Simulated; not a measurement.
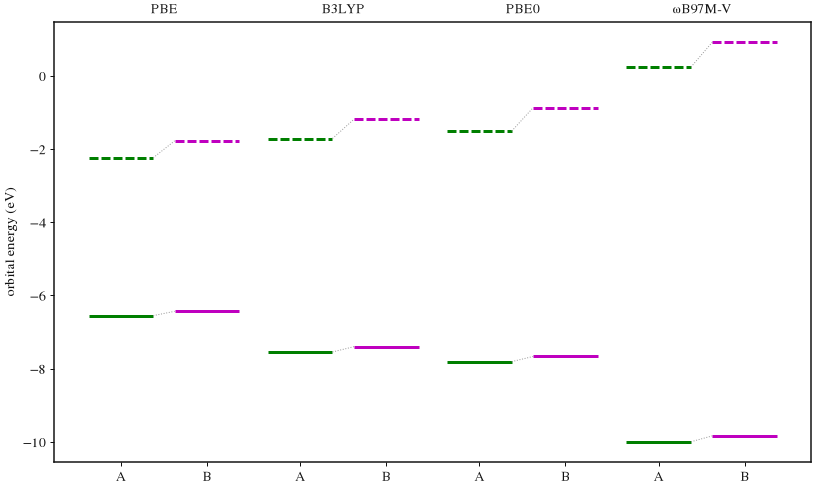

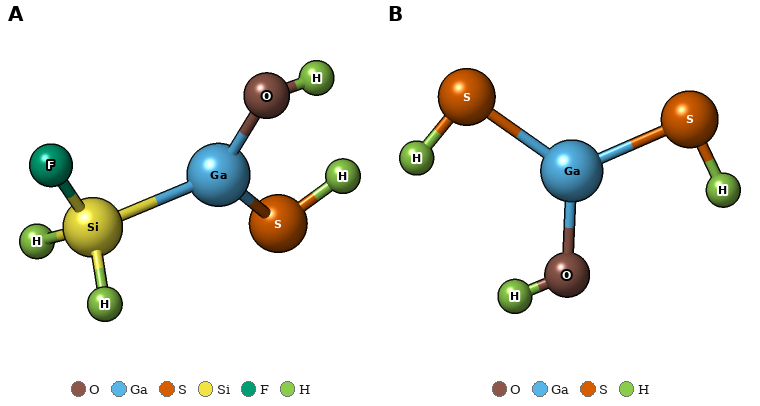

One change: A, GaSiH₄SOF (SMILES [OH][Ga]([SH])[SiH2]F), becomes B, GaH₃S₂O (SMILES [OH][Ga]([SH])[SH]). SiH₂F (bound through Si) on Ga is replaced by SH. HOMO (solid) and LUMO (dashed) computed in def2-TZVPP at PBE0-D4/def2-TZVP geometries, both minima by their frequencies, gas phase. Empty levels above zero depend strongly on the basis.

Q: What does the change do to HOMO and LUMO?

A: PBE: the HOMO rises by 0.12 eV, the LUMO rises by 0.46 eV, and the separation goes from 4.31 to 4.66 eV. B3LYP: the HOMO rises by 0.14 eV, the LUMO rises by 0.53 eV, and the separation goes from 5.83 to 6.21 eV. PBE0: the HOMO rises by 0.14 eV, the LUMO rises by 0.64 eV, and the separation goes from 6.30 to 6.80 eV. ωB97M-V: the HOMO rises by 0.16 eV, the LUMO rises by 0.68 eV, and the separation goes from 10.24 to 10.76 eV.

Q: Do the functionals agree on the effect?

A: They agree on the direction for both levels; the HOMO shift lies between 0.12 and 0.16 eV and the LUMO shift between 0.46 and 0.68 eV, while the separations themselves differ by up to 6.1 eV between functionals.

Caveats: one conformer of each flexible molecule.
